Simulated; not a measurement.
# Ru(0001): molecular dynamics

Aim: see how the atoms of the slab or sheet move when hot. The start is relaxed first. Runs: 90 steps of 4.5 fs at constant energy, with velocities drawn for 600 K; 140 steps of 4.5 fs at constant energy, with velocities drawn for 450 K. The slab cell is 2×2, 4 layers thick.

Program: an electronic-structure code. Level of theory: DFT r2SCAN, plane waves, PAW, scalar-relativistic, no spin polarisation. These are calculated values, not measurements.

## Step 1: The system as given

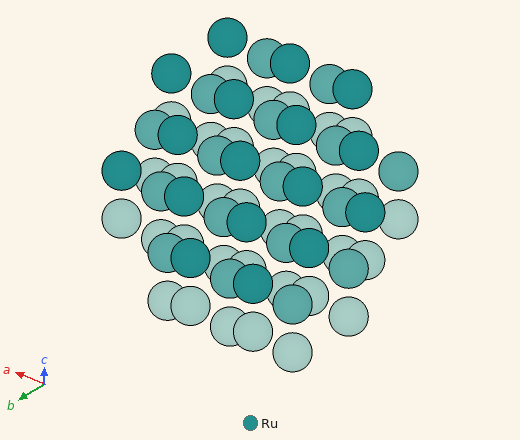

The starting structure, seen from above, slightly tilted (ruthenium teal). Each atom of the cell is drawn once, with copies of the slab's atoms added to fill out the patch; deeper layers are paler.

Coordinates:

```
Ru
1.0
     5.40000    0.00000    0.00000
     2.70000    4.67654    0.00000
     0.00000    0.00000   19.41520
Ru
16
Direct
  0.83333 0.33333 0.05151
  0.33333 0.33333 0.05151
  0.83333 0.83333 0.05151
  0.33333 0.83333 0.05151
  0.00000 0.00000 0.16165
  0.50000 0.00000 0.16165
  0.00000 0.50000 0.16165
  0.50000 0.50000 0.16165
  0.83333 0.33333 0.27179
  0.33333 0.33333 0.27179
  0.83333 0.83333 0.27179
  0.33333 0.83333 0.27179
  0.00000 0.00000 0.38193
  0.50000 0.00000 0.38193
  0.00000 0.50000 0.38193
  0.50000 0.50000 0.38193
```

## Step 2: Relaxing the start

Input file input.yaml:

```yaml
accuracy: low
crystal:
  lattice:
    - [5.4, 0.0, 0.0]
    - [2.7, 4.676537, 0.0]
    - [0.0, 0.0, 19.4152]
  atoms:
    - { symbol: Ru, position: [-0.1666667, 0.3333333, 0.051506] }
    - { symbol: Ru, position: [0.3333333, 0.3333333, 0.051506] }
    - { symbol: Ru, position: [-0.1666667, 0.8333333, 0.051506] }
    - { symbol: Ru, position: [0.3333333, 0.8333333, 0.051506] }
    - { symbol: Ru, position: [0.0, 0.0, 0.1616465] }
    - { symbol: Ru, position: [0.5, 0.0, 0.1616465] }
    - { symbol: Ru, position: [0.0, 0.5, 0.1616465] }
    - { symbol: Ru, position: [0.5, 0.5, 0.1616465] }
    - { symbol: Ru, position: [-0.1666667, 0.3333333, 0.2717871] }
    - { symbol: Ru, position: [0.3333333, 0.3333333, 0.2717871] }
    - { symbol: Ru, position: [-0.1666667, 0.8333333, 0.2717871] }
    - { symbol: Ru, position: [0.3333333, 0.8333333, 0.2717871] }
    - { symbol: Ru, position: [0.0, 0.0, 0.3819276] }
    - { symbol: Ru, position: [0.5, 0.0, 0.3819276] }
    - { symbol: Ru, position: [0.0, 0.5, 0.3819276] }
    - { symbol: Ru, position: [0.5, 0.5, 0.3819276] }
basis:
  ecutwfc: 500.0
kpoints:
  mp_grid: { grid: [2, 2, 1] }
hamiltonian:
  xc: r2scan
scf:
  occupations: { method: fermi_dirac, width: 0.05 }
  lower_state_search: "off"
relax:
  f_tol: 0.08
  max_steps: 25
  adjacent_minimum: "off"
  constraints: [{ sites: [0, 1, 2, 3] }]
output:
  write_density: true
  write_potential: true
  elf: true
  volumetric_format: npy
```

Launch:

```sh
> dft run input.yaml --threads 4 --pin off --max-ram 10240MiB --backend cpu --events-out ev --progress --plain --runs-dir out
```

What it wrote (excerpt; [...] marks lines left out):

```text
Warning: crystal.symmetry: narrowed to the stabiliser of the relax constraints — unitary ops 48 → 24; lowered at sites 0, 1, 2, 3, 12, 13, 14, 15 (the operations that carried what is held of a site onto what its image site leaves free; the constrained walk keeps no symmetry that its [...]
settings of this run that can trade accuracy for cost: accuracy: low. Do not mix this run's numbers with those of runs without the same settings; the input reference describes each key
Warning: RAYON_NUM_THREADS=4 ignored (pool sized by the plan → 4); use --threads N
[...]
Pseudopotentials: kind: paw
Pseudopotential: Ru, paw, valence charge 16, recommended cutoff 500 eV (meta_gga), Ru.paw
Functional definition: r2SCAN
[...]
Crystal: 16 atoms, lattice volume = 490.298 Å³
Basis set: ecut = 500 eV, 12371 PW (Γ), exchange–correlation on 120×120×432 points (27 copies of the dense FFT grid, shifted against one another)
Bands: 154, of which v1, the nominal top of the filled ones, is band 128 counted from 1 (127 counted from 0)
Symmetry: 24 space group operations
k-points: 2 of 4
[...]
SCF iter   1: F=-94242.091416 eV  HF=-94242.883035 eV  |F-HF|=7.92e-1  |Δ(HF+E_count)|=         —  Δρ=1.95e-2  dr2=1.44e0  dr2_τ=1.60e-1  ethr=1.77e-3  ⟨swp⟩=7.0  Hψ=1219  notcnv=0  defer=4
[...]
relax step   1: F+E_penalty+E_count = -94242.92702704 eV  Δ(F+E_penalty+E_count) = +0.000e0 eV  max|allowed force component| = 1.029e0 eV/Å  Δτ_max = 0.0000 Å  (8 SCF iters, dr2 threshold 1.00e-4 eV, accepted)
[...]
relax step   2: F+E_penalty+E_count = -94243.40499312 eV  Δ(F+E_penalty+E_count) = -4.780e-1 eV  max|allowed force component| = 2.644e-1 eV/Å  Δτ_max = 0.1981 Å  (9 SCF iters, dr2 threshold 6.62e-5 eV, accepted)
[...]
relax step   3: F+E_penalty+E_count = -94243.41896967 eV  Δ(F+E_penalty+E_count) = -1.398e-2 eV  max|allowed force component| = 3.602e-2 eV/Å  Δτ_max = 0.0211 Å  (11 SCF iters, accepted)
NSCF: frozen V_eff on 2 k-points
[...]
```

## Step 3: The output, continued: start relaxed

Output, continued:

```text
SCF iter   1: F=-94243.418970 eV  HF=-94243.418970 eV  |F-HF|=7.34e-8  |Δ(HF+E_count)|=         —  Δρ=1.06e-6  dr2=7.64e-8  dr2_τ=2.91e-10  ethr=2.75e-11  ⟨swp⟩=1.0  Hψ=859  notcnv=0
preconditioner: auto → LDOS  [metal: Δε(μ)=0.032 eV  Ē_g=4.755 eV  σ=0.050 eV  W_gap=0.16  n_scr=122 (ndim 8)  ℏωp=19.0 eV  f_vac=0.500  D(μ)=44.12/eV (n_scr^D=540)  β→1.0]
SCF iter   2: F=-94243.418970 eV  HF=-94243.418970 eV  |F-HF|=9.72e-9  |Δ(HF+E_count)|=  1.02e-10  Δρ=9.78e-7  dr2=1.20e-8  dr2_τ=8.39e-10  ethr=2.75e-11  ⟨swp⟩=10.0  Hψ=2083  notcnv=0
SCF 4 converged in 2 iterations: F = -94243.418970 eV  dr2 = 1.20e-8
NSCF: frozen V_eff on 2 k-points
the band table was solved once a step of the walk had ended and its energy, with any forces and stress, was formed, with the checks that follow a solve (1141 applications of the Hamiltonian). They found nothing against the state; the energy, forces and stress were not computed again (output.eigenvalues in the input reference)
WARN: The output density's exchange-correlation potential varies sharply where the density is thin. Do not read a vacuum level from v_tot or v_xc, or from such a field of the output density. On a cell that repeats whose density bears no net charge and no dipole along the vacuum's axis use v_es (v_loc + v_h of the components); under efield.dipole_correction with no amplitude use v_es + v_field, which holds any external_charges[].barrier, or the levels of the report's work_function block, which leave it out; under a non-zero efield.amplitude the vacuum is tilted and has no level; on a cell that repeats and bears such a dipole with no correction it is tilted too, and efield.dipole_correction with no amplitude gives each side of its ramp a level where efield: is served; in a cell that repeats whose density bears a net charge (total_charge, or a fill off its count) it is curved and has none; of a slab under crystal.periodic whose density bears no net charge use v_es, which has a level on each side, short of where the two are joined; of another it falls or rises all the way out and has none; of a slab beside external_charges read slab_vacuum_level instead, which it has where they leave it neutral. The grid or the basis barely resolves most such structure, and the values can differ between equally converged runs; as a rule a tighter scf.convergence.dr2_threshold does not remove it. Where the density itself ripples (under the LDA too) a higher basis.ecutwfc lessens it. The files hold the spikes' plane waves up to the density's cutoff. Files: v_tot_of_output_density and the like, and their columns of v_z.tsv (output.write_potential); v_xc_of_output_density and the like, and their columns of v_comp_z.tsv (output.write_potential_components). Measured: with its Gaussian average of σ = 0.25 Å subtracted twice, the exchange-correlation potential is over 0.1 eV at 5316 of the grid points where the equally averaged density (valence and model cores) is under 1e-3 e/Å³, and 0.527 eV at the most among them, at an averaged density of 2.0e-7 e/Å³. The input density's (outcome.potential() and, of a run that writes arrays, v_tot and v_xc) is over 0.1 eV, so measured, at 2556 points of its own thin density, 0.435 eV at the most. See output.write_potential in the manual, Limitations
SCF converged after 2 iterations
Free energy (F): -94243.418970 eV
Harris-Foulkes:  -94243.418970 eV  (|F-HF|=9.72e-9)
Internal energy: -94243.070808 eV  (E = F + TS)
E sigma→0 (E₀):  -94243.244889 eV
Entropy (-TS):   -0.348162 eV (-21.760 meV/atom)
Fermi energy:    7.852274 eV
--- Per-component energies (eV) ---
  E_band       = -5068.810251
  E_kinetic    = 8227.941038
  E_local      = -274896.854334  (includes V_loc(G=0)·N_el)
  E_nonlocal   = 5498.370338
  E_hartree    = 131861.621484
  E_xc         = -2938.964486
  E_vxc        = -4258.588784  (∫ρ·V_xc dr)
  E_paw        = -55667.853048  (= ΣΔE_a)
  E_vpaw       = -3663.764180  (= ΣTr[D̂ρ^β])
  E_aug_tail   = 0.001530  (compensation charges beyond the density's cutoff)
  E_vtau       = 300.848596  (kinetic-family band-sum trace: ∫τ·v_τ [+ j·A + Jᵃ·Aᵃ] dr)
  E_ewald      = 93677.641960
  E_core_change = -4.975290  (= ΣΔE_core)
  E_smearing   = -0.348162  (= −TS)
  E_closure    = 0.000000  (closes the sum)
  Σ components = -94243.418970   (vs F -94243.418970, Δ=0.00e0)
--- Forces (eV/Å), atoms counted from 1 ---
  atom   1  Ru    -0.00000000    -0.00000000    -0.04366703
  atom   2  Ru    -0.00000000     0.00000000    -0.04366703
  atom   3  Ru    -0.00000000    -0.00000000    -0.04366703
  atom   4  Ru    -0.00000000    -0.00000000    -0.04366703
  atom   5  Ru     0.00000000    -0.00000000     0.03132238
  atom   6  Ru     0.00000000    -0.00000000     0.03132238
  atom   7  Ru     0.00000000    -0.00000000     0.03132238
  atom   8  Ru     0.00000000    -0.00000000     0.03132238
  atom   9  Ru     0.00000000     0.00000000     0.03602729
  atom  10  Ru     0.00000000     0.00000000     0.03602729
  atom  11  Ru     0.00000000     0.00000000     0.03602729
  atom  12  Ru     0.00000000     0.00000000     0.03602729
  atom  13  Ru    -0.00000000     0.00000000    -0.02370765
  atom  14  Ru    -0.00000000     0.00000000    -0.02370765
  atom  15  Ru    -0.00000000     0.00000000    -0.02370765
  atom  16  Ru    -0.00000000     0.00000000    -0.02370765
  max |Σ_I F_I| component: 1.00e-4 eV/Å
--- Band table (eV) ---
  k-point 0: bands = ["-67.6385", "-67.5397", "-67.4725", "-67.4725", "-67.4725", "-67.4382", "-67.4382", "-67.4382", "-67.1174", "-67.1118", "-67.0127", "-67.0127", "-67.0127", "-67.0082", "-67.0082", "-67.0082", "-37.3663", "-37.2808", "-37.2808", "-37.2808", "-37.2312", "-37.2312", "-37.2312", "-36.9681", "-36.9654", "-36.9654", "-36.9654", "-36.8977", "-36.8977", "-36.8977", "-36.5757", "-36.5757", "-36.5757", "-36.5014", "-36.5014", "-36.5014", "-36.4460", "-36.4460", "-36.4460", "-36.3853", "-36.3853", "-36.3853", "-36.3416", "-36.3416", "-36.3090", "-36.2849", "-36.2849", "-36.2849", "-36.2608", "-36.2608", "-36.2424", "-36.2424", "-36.2424", "-36.1302", "-35.9973", "-35.9973", "-35.9973", "-35.9884", "-35.9884", "-35.9884", "-35.8202", "-35.8202", "-35.8153", "-35.8153", "-0.0988", "1.1280", "1.3523", "1.3523", "1.3523", "1.3734", "1.3734", "1.3734", "1.4481", "1.4871", "1.4871", "1.4871", "1.7533", "2.3361", "2.3361", "2.3361", "2.8182", "2.8182", "2.8182", "2.9047", "2.9047", "2.9047", "3.8438", "3.8438", "3.8438", "4.7585", "4.7585", "4.7659", "4.7659", "4.7659", "4.9047", "4.9047", "5.0710", "5.0782", "5.0782", "5.0782", "5.2473", "5.4914", "5.4914", "5.5603", "5.5603", "5.8900", "5.8900", "5.8900", "5.8935", "6.3562", "6.3562", "6.3562", "6.6856", "6.6856", "6.6856", "6.9045", "6.9045", "7.8399", "7.8779", "7.8779", "7.9253", "7.9253", "7.9253", "7.9973", "7.9973", "7.9973", "8.9185", "8.9185", "8.9185", "8.9213", "8.9213", "9.0578", "9.0996", "9.0996", "9.3284", "9.3284", "9.3284", "9.3342", "9.3342", "9.3342", "9.4855", "9.4855", "9.4855", "9.9457", "9.9457", "9.9457", "9.9966", "9.9966", "9.9966", "10.3096", "10.3096", "10.3096", "11.2967", "11.2967"]
  k-point 1: bands = ["-67.5603", "-67.5603", "-67.4851", "-67.4851", "-67.4729", "-67.4729", "-67.4380", "-67.4380", "-67.0650", "-67.0650", "-67.0604", "-67.0604", "-67.0127", "-67.0127", "-67.0082", "-67.0082", "-37.2068", "-37.2068", "-37.1278", "-37.1278", "-37.1176", "-37.1176", "-37.0124", "-37.0124", "-36.9680", "-36.9680", "-36.7784", "-36.7784", "-36.7634", "-36.7634", "-36.7448", "-36.7448", "-36.6679", "-36.6679", "-36.6471", "-36.6471", "-36.4617", "-36.4617", "-36.3916", "-36.3916", "-36.3525", "-36.3525", "-36.3107", "-36.3107", "-36.2732", "-36.2732", "-36.2689", "-36.2689", "-36.2435", "-36.2435", "-36.2192", "-36.2192", "-36.1691", "-36.1691", "-36.1312", "-36.1312", "-36.1194", "-36.1194", "-36.0995", "-36.0995", "-35.9090", "-35.9090", "-35.9026", "-35.9026", "1.5283", "1.5283", "2.1276", "2.1276", "2.2273", "2.2273", "2.3602", "2.3602", "2.4162", "2.4162", "2.8223", "2.8223", "2.9902", "2.9902", "3.0122", "3.0122", "3.2334", "3.2334", "3.3046", "3.3046", "3.6113", "3.6113", "3.7405", "3.7405", "4.1147", "4.1147", "4.1168", "4.1168", "4.4105", "4.4105", "4.8017", "4.8017", "4.8155", "4.8155", "5.0734", "5.0734", "5.3051", "5.3051", "5.4613", "5.4613", "5.5458", "5.5458", "5.6389", "5.6389", "5.7742", "5.7742", "5.7965", "5.7965", "5.8231", "5.8231", "5.9298", "5.9298", "6.0772", "6.0772", "6.1451", "6.1451", "6.6141", "6.6141", "7.0828", "7.0828", "7.1426", "7.1426", "7.2455", "7.2455", "7.7483", "7.7483", "7.8723", "7.8723", "7.9340", "7.9340", "8.0102", "8.0102", "8.2277", "8.2277", "8.9201", "8.9201", "8.9212", "8.9212", "9.4304", "9.4304", "9.4334", "9.4334", "9.4854", "9.4854", "9.6074", "9.6074", "11.8222", "11.8222", "11.9960", "11.9960"]
--- Relaxed structure (3 steps of the walk, 3 accepted, 0 SCFs on fresh bases) ---
  F+E_penalty+E_count = -94243.41896967 eV   max|allowed force component| = 3.602e-2 eV/Å
  atoms:
    - { symbol: Ru, position: [-0.1666666666666667, 0.3333333333333333, 0.051506] }
    - { symbol: Ru, position: [0.33333333333333337, 0.3333333333333333, 0.051506] }
    - { symbol: Ru, position: [-0.16666666666666669, 0.8333333333333334, 0.051506] }
    - { symbol: Ru, position: [0.3333333333333333, 0.8333333333333334, 0.051506] }
    - { symbol: Ru, position: [8.230342389575945e-18, 9.830101903016874e-18, 0.15563493408278428] }
    - { symbol: Ru, position: [0.5, 9.830101903016874e-18, 0.15563493408278428] }
    - { symbol: Ru, position: [0.0, 0.5, 0.15563493408278428] }
    - { symbol: Ru, position: [0.5, 0.5, 0.15563493408278428] }
    - { symbol: Ru, position: [-0.1666666666666667, 0.3333333333333333, 0.26734414103253] }
    - { symbol: Ru, position: [0.33333333333333337, 0.3333333333333333, 0.26734414103253] }
    - { symbol: Ru, position: [-0.16666666666666669, 0.8333333333333334, 0.26734414103253] }
    - { symbol: Ru, position: [0.3333333333333333, 0.8333333333333334, 0.26734414103253] }
    - { symbol: Ru, position: [7.120661883655832e-18, 9.830101903016874e-18, 0.3717460838794318] }
    - { symbol: Ru, position: [0.5, 9.830101903016874e-18, 0.3717460838794318] }
    - { symbol: Ru, position: [0.0, 0.5, 0.3717460838794318] }
    - { symbol: Ru, position: [0.5, 0.5, 0.3717460838794318] }
settings of this run that can trade accuracy for cost: accuracy: low. Do not mix this run's numbers with those of runs without the same settings; the input reference describes each key
```

Run time: 29 s. Hardware: 4 threads of Arm Neoverse V2, shared host; peak memory 1.4 GiB.

The steps of the relaxation:

| step | energy from step 1 (eV/cell) | largest force component (eV/Å) |
| --- | --- | --- |
| 1 | 0.0000 | 1.0291 |
| 2 | -0.4780 | 0.2644 |
| 3 | -0.4919 | 0.0360 |

Step 1 is the start. 4 atoms are held fixed.

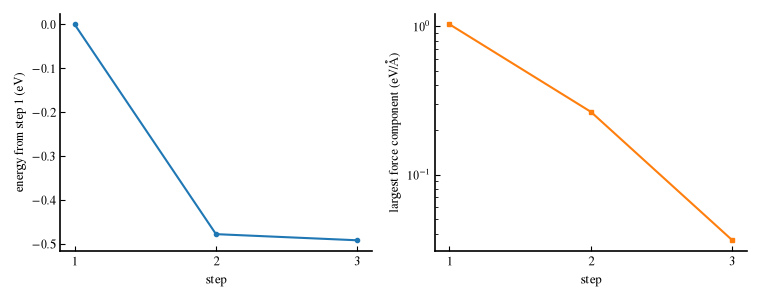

Energy and largest force along the relaxation.

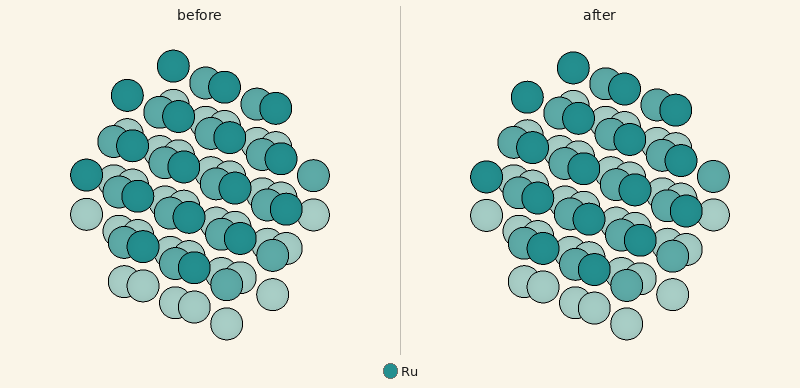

The structure before (left) and after (right), drawn at the same scale. Each atom of the cell is drawn once, with copies of the slab's atoms added to fill out the patch; deeper layers are paler.

The largest move, 0.20 Å, is shared by several atoms, Ru16 among them.

## Step 4: Run 1

90 steps of 4.5 fs at constant energy, with velocities drawn for 600 K, from the relaxed start.

Input file input.yaml:

```yaml
accuracy: low
crystal:
  lattice:
    - [5.4, 0.0, 0.0]
    - [2.7, 4.676537, 0.0]
    - [0.0, 0.0, 19.4152]
  atoms:
    - { symbol: Ru, position: [-0.16666667, 0.33333334, 0.051506] }
    - { symbol: Ru, position: [0.33333332, 0.33333334, 0.051506] }
    - { symbol: Ru, position: [-0.16666668, 0.83333335, 0.051506] }
    - { symbol: Ru, position: [0.33333331, 0.83333335, 0.051506] }
    - { symbol: Ru, position: [0.0, 0.0, 0.15563493] }
    - { symbol: Ru, position: [0.49999999, 0.0, 0.15563493] }
    - { symbol: Ru, position: [-1.0e-08, 0.50000001, 0.15563493] }
    - { symbol: Ru, position: [0.49999998, 0.50000001, 0.15563493] }
    - { symbol: Ru, position: [-0.16666667, 0.33333334, 0.26734414] }
    - { symbol: Ru, position: [0.33333332, 0.33333334, 0.26734414] }
    - { symbol: Ru, position: [-0.16666668, 0.83333335, 0.26734414] }
    - { symbol: Ru, position: [0.33333331, 0.83333335, 0.26734414] }
    - { symbol: Ru, position: [0.0, 0.0, 0.37174608] }
    - { symbol: Ru, position: [0.49999999, 0.0, 0.37174608] }
    - { symbol: Ru, position: [-1.0e-08, 0.50000001, 0.37174608] }
    - { symbol: Ru, position: [0.49999998, 0.50000001, 0.37174608] }
basis:
  ecutwfc: 500.0
kpoints:
  mp_grid: { grid: [2, 2, 1] }
hamiltonian:
  xc: r2scan
scf:
  occupations: { method: fermi_dirac, width: 0.05 }
  lower_state_search: "off"
md:
  timestep: 4.5
  n_steps: 90
  ensemble: nve
  temperature: 600.0
  initial_velocities: maxwell_boltzmann
  seed: 985502
  constraints: [{ sites: [0, 1, 2, 3] }]
```

Launch:

```sh
> dft run input.yaml --threads 4 --pin off --max-ram 10240MiB --backend cpu --events-out ev --progress --plain --runs-dir out
```

What it wrote (excerpt; [...] marks lines left out):

```text
Warning: md: disabling space-group detection — thermal motion breaks the input geometry's symmetry, so no spatial operation reduces the k-mesh or symmetrises the density; time reversal is kept, so that k and −k are solved as one point where they differ and the mesh holds both, and exact [...]
settings of this run that can trade accuracy for cost: accuracy: low. Do not mix this run's numbers with those of runs without the same settings; the input reference describes each key
Warning: RAYON_NUM_THREADS=4 ignored (pool sized by the plan → 4); use --threads N
[...]
[... 1 set-up line as earlier in the session ...]
[...]
md step    10: t =    45.00 fs  T =   109.0 K  F+E_penalty+E_count = -94242.65297175 eV  E_kin = 0.169147 eV  conserved = -94242.48382441 eV  (10 SCF iters)
[...]
md step    15: t =    67.50 fs  T =   411.2 K  F+E_penalty+E_count = -94243.12564225 eV  E_kin = 0.637813 eV  conserved = -94242.48782884 eV  (6 SCF iters)
[...]
md step    20: t =    90.00 fs  T =   454.9 K  F+E_penalty+E_count = -94243.19304501 eV  E_kin = 0.705578 eV  conserved = -94242.48746671 eV  (11 SCF iters)
md step    21: t =    94.50 fs  T =   410.1 K  F+E_penalty+E_count = -94243.12280441 eV  E_kin = 0.636039 eV  conserved = -94242.48676567 eV  (6 SCF iters)
```

## Step 5: The log goes on: dynamics from the start

The log, continued (excerpt; [...] marks lines left out):

```text
md step    22: t =    99.00 fs  T =   358.9 K  F+E_penalty+E_count = -94243.04284299 eV  E_kin = 0.556731 eV  conserved = -94242.48611176 eV  (6 SCF iters)
[...]
md step    39: t =   175.50 fs  T =   345.9 K  F+E_penalty+E_count = -94243.02304204 eV  E_kin = 0.536460 eV  conserved = -94242.48658204 eV  (6 SCF iters)
[...]
  atom   7  Ru    -0.12894265    -1.32618938     0.03364248
  atom   8  Ru    -0.90030806     0.34818958     1.06281688
[...]
--- MD trajectory: 90 steps, t = 0.0 → 405.0 fs ---
  final state: T = 248.1 K   F+E_penalty+E_count = -94242.87033613 eV   E_kin = 0.384861 eV
  conserved energy: peak-to-peak 5.007e-3 eV (3.129e-4 eV/atom) over 405.0 fs
settings of this run that can trade accuracy for cost: accuracy: low. Do not mix this run's numbers with those of runs without the same settings; the input reference describes each key
```

Run time: 17 min. Hardware: 4 threads of Arm Neoverse V2, shared host; peak memory 2.3 GiB.

(Part 1 of 3 ends here.)
